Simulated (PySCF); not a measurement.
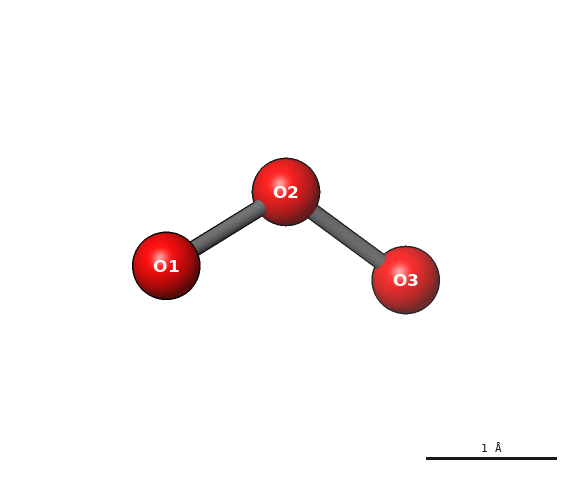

The view is orthographic, and the bar gives the scale. The geometry was computed by an optimisation with PBE0-D3(BJ)/def2-SVP. No frequency run is at hand to confirm it as a minimum.

Give an XYZ file in the frame of the picture: x to the right, y up, z towards the viewer, origin at the mean of the atomic positions.

```xyz
3
O3
O   -0.93  -0.15   0.54
O    0.00   0.42  -0.04
O    0.93  -0.26  -0.49
```

Run time: the PBE0-D3(BJ)/def2-SVP geometry optimisation behind this (3 atoms in its input) took 1.8 s (wall time) on one thread (processor not recorded).
